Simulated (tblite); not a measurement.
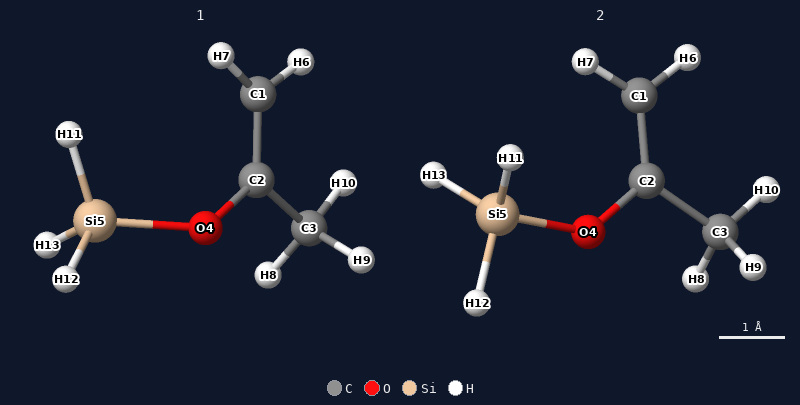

Two geometries of C$_{3}$H$_{8}$OSi, drawn at one scale. One is the start of a relaxation, the other its converged end. The picture is a ball-and-stick view, seen at a tilt.

Method: GFN2-xTB geometry optimisation, gas phase (tblite 0.8.0). 

Which one is relaxed?

Structure 2 is the relaxed one. Over 135 geometry steps the energy falls by 11.2 kcal/mol. The atom that moves furthest after the best rigid fit is H13 (1.18 Å). Largest moves by element: H 1.18 Å, O 0.56 Å, C 0.45 Å, Si 0.17 Å. Near-neighbour distances that change, for instance: O4–Si5 1.716 → 1.624 Å, C2–O4 1.395 → 1.353 Å, C3–H9 1.130 → 1.089 Å, Si5–H12 1.491 → 1.455 Å. Among the angles between lasting bonds that change: O4–Si5–H12 109.2° → 98.9°, C2–O4–Si5 125.7° → 134.3°, H11–Si5–H12 105.3° → 113.1°. Among other motions, groups turn about C2–O4 by about 60°. The run took 2.5 s on 1 thread of Intel(R) Xeon(R) Processor @ 2.50GHz, with other jobs on the host.
